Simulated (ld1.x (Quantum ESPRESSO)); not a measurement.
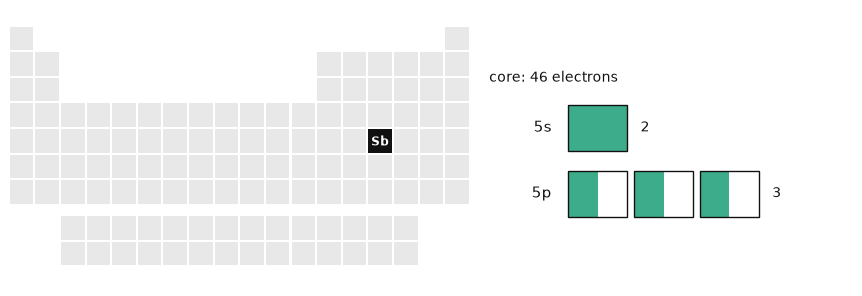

Fig. 1: Left, the place of antimony in the periodic table; right, the valence shells of the reference configuration: a box for each of the 2l + 1 orbitals, shaded by the share of the shell that is filled, with the electron count at the right.

Run report: Sb, pseudopotential generation (part 1 of 2)

Antimony (Sb, Z = 51), core [Kr] 4d10, reference valence 5s2 5p3, valence charge 5. Computed at this level: TM potential, PBEsol, fully relativistic, made with ld1.x (Quantum ESPRESSO) 7.5.

## Input
```
 &input
   title='Sb', zed=51., rel=2, dft='PBESOL', iswitch=3,
   config='[Kr] 4d10 5s2 5p3 5d-2', rel_dist='average',
   nld=5, rlderiv=2.45, eminld=-3.0, emaxld=5.0, deld=0.02
 /
 &inputp
   pseudotype=2, tm=.true., lloc=0,
   nlcc=.false.,
   file_pseudopw='Sb.UPF', file_wfcaegen='ae.wfc', file_wfcncgen='nc.wfc', file_beta='beta', file_chi='chi'
 /
3
5P  2  1   3.00   0.00  2.10  2.10  0.0
5D  3  2  -2.00  -0.15  2.25  2.25  0.0
5S  1  0   2.00   0.00  2.10  2.10  0.0
 &test
   configts(1)='5s2 5p3'
 /
```

## Input of the test run
```
 &input
   title='Sb', zed=51., rel=2, dft='PBESOL', iswitch=2,
   config='[Kr] 4d10 5s2 5p3 5d-2', rel_dist='average'
 /
 &test
   file_pseudo='Sb.UPF', nconf=8,
   configts(1)='5s2 5p3',
   configts(2)='5s2 5p2',
   configts(3)='5s2 5p1',
   configts(4)='5s2 5p0',
   configts(5)='5s2 5p2.5',
   configts(6)='5s1 5p4',
   configts(7)='5s0 5p5',
   configts(8)='5s1 5p0'
 /
```

Hardware: 1 CPU thread, shared host.

Command:
```bash
ld1.x < Sb.in > Sb.out
```

## Output
```
     Program LD1 v.7.5
     --------------------------- All-electron run ----------------------------

     Sb
     dirac relativistic calculation

     atomic number is 51.00
     dft =PBESOL   lsd =0 sic =0 latt =0  beta=0.20 tr2=1.0E-14
     Exchange-correlation= PBESOL
                           (   1   4  10   8   0   0   0)
     mesh =1243 r(mesh) =  98.80758 a.u. xmin = -7.00 dx = 0.01250
     1 Ry =  13.60569312 eV, c = 137.03599908

     n l j   nl                  e(Ry)          e(Ha)          e(eV)
     Spin orbit split results
     1 0 0.5 1S 1( 2.00)     -2224.7638     -1112.3819    -30269.4538
     2 0 0.5 2S 1( 2.00)      -338.4562      -169.2281     -4604.9312
     2 1 0.5 2P 1( 2.00)      -316.6786      -158.3393     -4308.6313
     2 1 1.5 2P 1( 4.00)      -298.1850      -149.0925     -4057.0133
     3 0 0.5 3S 1( 2.00)       -66.3393       -33.1697      -902.5924
     3 1 0.5 3P 1( 2.00)       -57.4375       -28.7188      -781.4770
     3 1 1.5 3P 1( 4.00)       -54.0254       -27.0127      -735.0528
     4 0 0.5 4S 1( 2.00)       -10.9138        -5.4569      -148.4903
     4 1 0.5 4P 1( 2.00)        -7.9026        -3.9513      -107.5203
     4 1 1.5 4P 1( 4.00)        -7.2693        -3.6346       -98.9035
     3 2 1.5 3D 1( 4.00)       -38.2944       -19.1472      -521.0217
     3 2 2.5 3D 1( 6.00)       -37.5850       -18.7925      -511.3698
     4 2 1.5 4D 1( 4.00)        -2.5111        -1.2555       -34.1647
     4 2 2.5 4D 1( 6.00)        -2.4195        -1.2098       -32.9190
     5 0 0.5 5S 1( 2.00)        -0.9455        -0.4727       -12.8638
     5 1 0.5 5P 1( 1.00)        -0.3873        -0.1937        -5.2698
     5 1 1.5 5P 1( 2.00)        -0.3420        -0.1710        -4.6525
     Averaged results
     1 0     1S 1( 2.00)     -2224.7638     -1112.3819    -30269.4538
     2 0     2S 1( 2.00)      -338.4562      -169.2281     -4604.9312
     2 1     2P 1( 6.00)      -304.3495      -152.1748     -4140.8860
     3 0     3S 1( 2.00)       -66.3393       -33.1697      -902.5924
     3 1     3P 1( 6.00)       -55.1628       -27.5814      -750.5276
     4 0     4S 1( 2.00)       -10.9138        -5.4569      -148.4903
     4 1     4P 1( 6.00)        -7.4804        -3.7402      -101.7758
     3 2     3D 1(10.00)       -37.8687       -18.9344      -515.2306
     4 2     4D 1(10.00)        -2.4561        -1.2281       -33.4173
     5 0     5S 1( 2.00)        -0.9455        -0.4727       -12.8638
     5 1     5P 1( 3.00)        -0.3571        -0.1785        -4.8583

     final scf error:  6.7E-15 reached in  25 iterations

     Etot =  -12961.348633 Ry,   -6480.674316 Ha, -176348.131957 eV

     Ekin =   13676.673656 Ry,    6838.336828 Ha,  186080.624708 eV
     Encl =  -31480.391339 Ry,  -15740.195669 Ha, -428312.543950 eV
     Eh   =    5177.850357 Ry,    2588.925178 Ha,   70448.242992 eV
     Exc  =    -335.481307 Ry,    -167.740653 Ha,   -4564.455706 eV

     normalization and overlap integrals

     s(1S/1S) =  1.000000  <r> =   0.0284  <r2> =    0.0011  r(max) =   0.0184
     s(2S/2S) =  1.000000  <r> =   0.1223  <r2> =    0.0177  r(max) =   0.1034
     s(2P/2P) =  1.000000  <r> =   0.1033  <r2> =    0.0131  r(max) =   0.0805
     s(2P/2P) =  1.000000  <r> =   0.1088  <r2> =    0.0144  r(max) =   0.0846
     s(3S/3S) =  1.000000  <r> =   0.3305  <r2> =    0.1250  r(max) =   0.2991
     s(3P/3P) =  1.000000  <r> =   0.3210  <r2> =    0.1198  r(max) =   0.2881
     s(3P/3P) =  1.000000  <r> =   0.3323  <r2> =    0.1282  r(max) =   0.2954
     s(4S/4S) =  1.000000  <r> =   0.7909  <r2> =    0.7078  r(max) =   0.7266
     s(4P/4P) =  1.000000  <r> =   0.8325  <r2> =    0.7917  r(max) =   0.7450
     s(4P/4P) =  1.000000  <r> =   0.8619  <r2> =    0.8486  r(max) =   0.7735
     s(3D/3D) =  1.000000  <r> =   0.3034  <r2> =    0.1093  r(max) =   0.2419
     s(3D/3D) =  1.000000  <r> =   0.3070  <r2> =    0.1117  r(max) =   0.2449
     s(4D/4D) =  1.000000  <r> =   1.0234  <r2> =    1.2384  r(max) =   0.8442
     s(4D/4D) =  1.000000  <r> =   1.0368  <r2> =    1.2716  r(max) =   0.8549
     s(5S/5S) =  1.000000  <r> =   2.2244  <r2> =    5.6372  r(max) =   1.9025
     s(5P/5P) =  1.000000  <r> =   2.8127  <r2> =    9.2049  r(max) =   2.2664
     s(5P/5P) =  1.000000  <r> =   2.9528  <r2> =   10.1583  r(max) =   2.3826

     ------------------------ End of All-electron run ------------------------

     --------------------- Generating NC pseudopotential ---------------------

      Generating local pot.: lloc=0, matching radius rcloc =   2.1000

     Fully relativistic calculation: |psi|^2

     Wfc 5P LC norm =  0.99994746 SC norm =  0.00005230 missing  0.00000025

     Wfc 5P LC norm =  0.99995247 SC norm =  0.00004214 missing  0.00000540

      Wfc   5P  rcut= 2.103  Using Troullier-Martins method

      Wfc   5P  rcut= 2.103  Using Troullier-Martins method

      Wfc   5D  rcut= 2.266  Using Troullier-Martins method

      Wfc   5D  rcut= 2.266  Using Troullier-Martins method

     ------------------- End of pseudopotential generation -------------------

     --------------------------- All-electron run ----------------------------

     Sb
     dirac relativistic calculation

     atomic number is 51.00
     dft =PBESOL   lsd =0 sic =0 latt =0  beta=0.20 tr2=1.0E-14
     Exchange-correlation= PBESOL
                           (   1   4  10   8   0   0   0)
     mesh =1243 r(mesh) =  98.80758 a.u. xmin = -7.00 dx = 0.01250
     1 Ry =  13.60569312 eV, c = 137.03599908

     n l j   nl                  e(Ry)          e(Ha)          e(eV)
     Spin orbit split results
     1 0 0.5 1S 1( 2.00)     -2224.7638     -1112.3819    -30269.4538
     2 0 0.5 2S 1( 2.00)      -338.4562      -169.2281     -4604.9312
     2 1 0.5 2P 1( 2.00)      -316.6786      -158.3393     -4308.6313
     2 1 1.5 2P 1( 4.00)      -298.1850      -149.0925     -4057.0133
     3 0 0.5 3S 1( 2.00)       -66.3393       -33.1697      -902.5924
     3 1 0.5 3P 1( 2.00)       -57.4375       -28.7188      -781.4770
     3 1 1.5 3P 1( 4.00)       -54.0254       -27.0127      -735.0528
     4 0 0.5 4S 1( 2.00)       -10.9138        -5.4569      -148.4903
     4 1 0.5 4P 1( 2.00)        -7.9026        -3.9513      -107.5203
     4 1 1.5 4P 1( 4.00)        -7.2693        -3.6346       -98.9035
     3 2 1.5 3D 1( 4.00)       -38.2944       -19.1472      -521.0217
     3 2 2.5 3D 1( 6.00)       -37.5850       -18.7925      -511.3698
     4 2 1.5 4D 1( 4.00)        -2.5111        -1.2555       -34.1647
     4 2 2.5 4D 1( 6.00)        -2.4195        -1.2098       -32.9190
     5 0 0.5 5S 1( 2.00)        -0.9455        -0.4727       -12.8638
     5 1 0.5 5P 1( 1.00)        -0.3873        -0.1937        -5.2698
     5 1 1.5 5P 1( 2.00)        -0.3420        -0.1710        -4.6525
     Averaged results
     1 0     1S 1( 2.00)     -2224.7638     -1112.3819    -30269.4538
     2 0     2S 1( 2.00)      -338.4562      -169.2281     -4604.9312
     2 1     2P 1( 6.00)      -304.3495      -152.1748     -4140.8860
     3 0     3S 1( 2.00)       -66.3393       -33.1697      -902.5924
     3 1     3P 1( 6.00)       -55.1628       -27.5814      -750.5276
     4 0     4S 1( 2.00)       -10.9138        -5.4569      -148.4903
     4 1     4P 1( 6.00)        -7.4804        -3.7402      -101.7758
     3 2     3D 1(10.00)       -37.8687       -18.9344      -515.2306
     4 2     4D 1(10.00)        -2.4561        -1.2281       -33.4173
     5 0     5S 1( 2.00)        -0.9455        -0.4727       -12.8638
     5 1     5P 1( 3.00)        -0.3571        -0.1785        -4.8583

     final scf error:  6.7E-15 reached in  25 iterations

     Etot =  -12961.348633 Ry,   -6480.674316 Ha, -176348.131957 eV

     Ekin =   13676.673656 Ry,    6838.336828 Ha,  186080.624708 eV
     Encl =  -31480.391339 Ry,  -15740.195669 Ha, -428312.543950 eV
     Eh   =    5177.850357 Ry,    2588.925178 Ha,   70448.242992 eV
     Exc  =    -335.481307 Ry,    -167.740653 Ha,   -4564.455706 eV

     normalization and overlap integrals

     s(1S/1S) =  1.000000  <r> =   0.0284  <r2> =    0.0011  r(max) =   0.0184
     s(2S/2S) =  1.000000  <r> =   0.1223  <r2> =    0.0177  r(max) =   0.1034
     s(2P/2P) =  1.000000  <r> =   0.1033  <r2> =    0.0131  r(max) =   0.0805
     s(2P/2P) =  1.000000  <r> =   0.1088  <r2> =    0.0144  r(max) =   0.0846
     s(3S/3S) =  1.000000  <r> =   0.3305  <r2> =    0.1250  r(max) =   0.2991
     s(3P/3P) =  1.000000  <r> =   0.3210  <r2> =    0.1198  r(max) =   0.2881
     s(3P/3P) =  1.000000  <r> =   0.3323  <r2> =    0.1282  r(max) =   0.2954
     s(4S/4S) =  1.000000  <r> =   0.7909  <r2> =    0.7078  r(max) =   0.7266
     s(4P/4P) =  1.000000  <r> =   0.8325  <r2> =    0.7917  r(max) =   0.7450
     s(4P/4P) =  1.000000  <r> =   0.8619  <r2> =    0.8486  r(max) =   0.7735
     s(3D/3D) =  1.000000  <r> =   0.3034  <r2> =    0.1093  r(max) =   0.2419
     s(3D/3D) =  1.000000  <r> =   0.3070  <r2> =    0.1117  r(max) =   0.2449
     s(4D/4D) =  1.000000  <r> =   1.0234  <r2> =    1.2384  r(max) =   0.8442
     s(4D/4D) =  1.000000  <r> =   1.0368  <r2> =    1.2716  r(max) =   0.8549
     s(5S/5S) =  1.000000  <r> =   2.2244  <r2> =    5.6372  r(max) =   1.9025
     s(5P/5P) =  1.000000  <r> =   2.8127  <r2> =    9.2049  r(max) =   2.2664
     s(5P/5P) =  1.000000  <r> =   2.9528  <r2> =   10.1583  r(max) =   2.3826

     ------------------------ End of All-electron run ------------------------

     Computing logarithmic derivative in   2.45824
     Message from routine run_pseudo:
     Warning: convergence not achieved
     Computing logarithmic derivative in   2.45824
     Computing the partial wave expansion
       no projector for channel:   0
     R is outside the sphere for l=    1 j= 0.50
     R is outside the sphere for l=    1 j= 1.50
     R is outside the sphere for l=    2 j= 1.50
     R is outside the sphere for l=    2 j= 2.50

     ---------------------- Testing the pseudopotential ----------------------

     Sb
     dirac relativistic calculation

     atomic number is 51.00   valence charge is  5.00
     dft =PBESOL   lsd =0 sic =0 latt =0  beta=0.20 tr2=1.0E-14
     mesh =1243 r(mesh) =  98.80758 xmin = -7.00 dx = 0.01250

     n l  j  nl             e AE (Ry)       e PS (Ry)    De AE-PS (Ry)
     1 0 0.5 5S   1( 2.00)       -0.94547       -0.94547        0.00000
     2 1 0.5 5P   1( 1.00)       -0.38732       -0.38732       -0.00001
     2 1 1.5 5P   1( 2.00)       -0.34195       -0.34196        0.00000

     eps = 4.3E-11  iter =201

     Etot =  -12961.348633 Ry,   -6480.674316 Ha, -176348.131957 eV
     Etotps =   -10.814643 Ry,      -5.407322 Ha,    -147.140716 eV

     Ekin =       3.211395 Ry,       1.605697 Ha,      43.693254 eV
     Encl =     -20.369562 Ry,     -10.184781 Ha,    -277.142007 eV
     Ehrt =       8.588976 Ry,       4.294488 Ha,     116.858973 eV
     Ecxc =      -2.462799 Ry,      -1.231399 Ha,     -33.508081 eV
     Epseu=       0.217346 Ry,       0.108673 Ha,       2.957145 eV

     ---------------------- End of pseudopotential test ----------------------
```

## Output of the test run (extracts)
```
     ---------------------- Testing the pseudopotential ----------------------

     Sb
     dirac relativistic calculation

     atomic number is 51.00   valence charge is  5.00
     dft =PBESOL   lsd =0 sic =0 latt =0  beta=0.20 tr2=1.0E-14
     mesh =1243 r(mesh) =  98.80758 xmin = -7.00 dx = 0.01250

     n l  j  nl             e AE (Ry)       e PS (Ry)    De AE-PS (Ry)
     1 0 0.5 5S   1( 2.00)       -0.94547       -0.94547        0.00000
     2 1 0.5 5P   1( 1.00)       -0.38732       -0.38732       -0.00001
     2 1 1.5 5P   1( 2.00)       -0.34195       -0.34196        0.00000

     eps = 3.6E-12  iter =201

     Etot =  -12961.348633 Ry,   -6480.674316 Ha, -176348.131957 eV
     Etotps =   -10.814643 Ry,      -5.407322 Ha,    -147.140716 eV

     Ekin =       3.211395 Ry,       1.605697 Ha,      43.693254 eV
     Encl =     -20.369562 Ry,     -10.184781 Ha,    -277.142007 eV
     Ehrt =       8.588976 Ry,       4.294488 Ha,     116.858973 eV
     Ecxc =      -2.462799 Ry,      -1.231399 Ha,     -33.508081 eV
     Epseu=       0.217346 Ry,       0.108673 Ha,       2.957145 eV

     ---------------------- End of pseudopotential test ----------------------

     ---------------------- Testing the pseudopotential ----------------------

     Sb
     dirac relativistic calculation

     atomic number is 51.00   valence charge is  5.00
     dft =PBESOL   lsd =0 sic =0 latt =0  beta=0.20 tr2=1.0E-14
     mesh =1243 r(mesh) =  98.80758 xmin = -7.00 dx = 0.01250

     n l  j  nl             e AE (Ry)       e PS (Ry)    De AE-PS (Ry)
     1 0 0.5 5S   1( 2.00)       -1.52119       -1.52168        0.00049
     2 1 0.5 5P   1( 0.67)       -0.92204       -0.92271        0.00067
     2 1 1.5 5P   1( 1.33)       -0.86698       -0.86771        0.00073

     eps = 1.4E-11  iter =201

     Etot =  -12960.734131 Ry,   -6480.367066 Ha, -176339.771237 eV
     Etotps =   -10.199853 Ry,      -5.099926 Ha,    -138.776065 eV
     dEtot_ae =       0.614502 Ry
     dEtot_ps =       0.614790 Ry,   Delta E=      -0.000289 Ry

     Ekin =       2.845885 Ry,       1.422943 Ha,      38.720244 eV
     Encl =     -17.195461 Ry,      -8.597731 Ha,    -233.956169 eV
     Ehrt =       5.981183 Ry,       2.990592 Ha,      81.378145 eV
     Ecxc =      -2.006493 Ry,      -1.003246 Ha,     -27.299721 eV
     Epseu=       0.175032 Ry,       0.087516 Ha,       2.381436 eV

     ---------------------- End of pseudopotential test ----------------------

     ---------------------- Testing the pseudopotential ----------------------

     Sb
     dirac relativistic calculation

     atomic number is 51.00   valence charge is  5.00
     dft =PBESOL   lsd =0 sic =0 latt =0  beta=0.20 tr2=1.0E-14
     mesh =1243 r(mesh) =  98.80758 xmin = -7.00 dx = 0.01250

     n l  j  nl             e AE (Ry)       e PS (Ry)    De AE-PS (Ry)
     1 0 0.5 5S   1( 2.00)       -2.16781       -2.16902        0.00120
     2 1 0.5 5P   1( 0.33)       -1.52427       -1.52601        0.00174
     2 1 1.5 5P   1( 0.67)       -1.45882       -1.46081        0.00199

     eps = 1.3E-11  iter =201

     Etot =  -12959.555767 Ry,   -6479.777883 Ha, -176323.738775 eV
     Etotps =    -9.020176 Ry,      -4.510088 Ha,    -122.725742 eV
     dEtot_ae =       1.792866 Ry
     dEtot_ps =       1.794467 Ry,   Delta E=      -0.001602 Ry

     Ekin =       2.249316 Ry,       1.124658 Ha,      30.603497 eV
     Encl =     -13.517533 Ry,      -6.758766 Ha,    -183.915404 eV
     Ehrt =       3.641472 Ry,       1.820736 Ha,      49.544747 eV
     Ecxc =      -1.496106 Ry,      -0.748053 Ha,     -20.355554 eV
     Epseu=       0.102676 Ry,       0.051338 Ha,       1.396972 eV

     ---------------------- End of pseudopotential test ----------------------

     ---------------------- Testing the pseudopotential ----------------------

     Sb
     dirac relativistic calculation

     atomic number is 51.00   valence charge is  5.00
     dft =PBESOL   lsd =0 sic =0 latt =0  beta=0.20 tr2=1.0E-14
     mesh =1243 r(mesh) =  98.80758 xmin = -7.00 dx = 0.01250

     n l  j  nl             e AE (Ry)       e PS (Ry)    De AE-PS (Ry)
     1 0 0.5 5S   1( 2.00)       -2.86417       -2.86365       -0.00053
     2 1 0.5 5P   1( 0.00)       -2.17425       -2.17419       -0.00006
     2 1 1.5 5P   1( 0.00)       -2.09764       -2.09814        0.00051

     eps = 2.7E-12  iter =201

     Etot =  -12957.757160 Ry,   -6478.878580 Ha, -176299.267483 eV
     Etotps =    -7.219866 Ry,      -3.609933 Ha,     -98.231276 eV
     dEtot_ae =       3.591473 Ry
     dEtot_ps =       3.594778 Ry,   Delta E=      -0.003305 Ry

     Ekin =       1.430472 Ry,       0.715236 Ha,      19.462565 eV
     Encl =      -9.454655 Ry,      -4.727328 Ha,    -128.637137 eV
     Ehrt =       1.777148 Ry,       0.888574 Ha,      24.179328 eV
     Ecxc =      -0.972830 Ry,      -0.486415 Ha,     -13.236033 eV

     ---------------------- End of pseudopotential test ----------------------

     ---------------------- Testing the pseudopotential ----------------------

     Sb
     dirac relativistic calculation

     atomic number is 51.00   valence charge is  5.00
     dft =PBESOL   lsd =0 sic =0 latt =0  beta=0.20 tr2=1.0E-14
     mesh =1243 r(mesh) =  98.80758 xmin = -7.00 dx = 0.01250

     n l  j  nl             e AE (Ry)       e PS (Ry)    De AE-PS (Ry)
     1 0 0.5 5S   1( 2.00)       -1.22264       -1.22281        0.00017
     2 1 0.5 5P   1( 0.83)       -0.64458       -0.64482        0.00024
     2 1 1.5 5P   1( 1.67)       -0.59445       -0.59471        0.00026

     eps = 6.5E-11  iter =201

     Etot =  -12961.107502 Ry,   -6480.553751 Ha, -176344.851204 eV
     Etotps =   -10.573458 Ry,      -5.286729 Ha,    -143.859222 eV
     dEtot_ae =       0.241131 Ry
     dEtot_ps =       0.241185 Ry,   Delta E=      -0.000054 Ry

     Ekin =       3.058189 Ry,       1.529094 Ha,      41.608776 eV
     Encl =     -18.855919 Ry,      -9.427959 Ha,    -256.547845 eV
     Ehrt =       7.268754 Ry,       3.634377 Ha,      98.896431 eV
     Ecxc =      -2.244391 Ry,      -1.122195 Ha,     -30.536494 eV
     Epseu=       0.199910 Ry,       0.099955 Ha,       2.719910 eV

     ---------------------- End of pseudopotential test ----------------------

     ---------------------- Testing the pseudopotential ----------------------

     Sb
     dirac relativistic calculation

     atomic number is 51.00   valence charge is  5.00
     dft =PBESOL   lsd =0 sic =0 latt =0  beta=0.20 tr2=1.0E-14
     mesh =1243 r(mesh) =  98.80758 xmin = -7.00 dx = 0.01250

     n l  j  nl             e AE (Ry)       e PS (Ry)    De AE-PS (Ry)
     1 0 0.5 5S   1( 1.00)       -1.00393       -1.00289       -0.00105
     2 1 0.5 5P   1( 1.33)       -0.43179       -0.43147       -0.00032
     2 1 1.5 5P   1( 2.67)       -0.38355       -0.38333       -0.00022

     eps = 6.3E-11  iter =201

     Etot =  -12960.752181 Ry,   -6480.376091 Ha, -176340.016823 eV
     Etotps =   -10.218561 Ry,      -5.109280 Ha,    -139.030603 eV
     dEtot_ae =       0.596451 Ry
     dEtot_ps =       0.596082 Ry,   Delta E=       0.000369 Ry

     Ekin =       3.477737 Ry,       1.738869 Ha,      47.317029 eV
     Encl =     -19.939804 Ry,      -9.969902 Ha,    -271.294856 eV
     Ehrt =       8.335207 Ry,       4.167604 Ha,     113.406273 eV
     Ecxc =      -2.398082 Ry,      -1.199041 Ha,     -32.627572 eV
     Epseu=       0.306381 Ry,       0.153190 Ha,       4.168523 eV

     ---------------------- End of pseudopotential test ----------------------
```

(Continued in part 2.) Outcome of the run: generated, with a ghost state.

Time and hardware: the calculation behind this took 3 s (wall time) on one thread (processor not recorded).
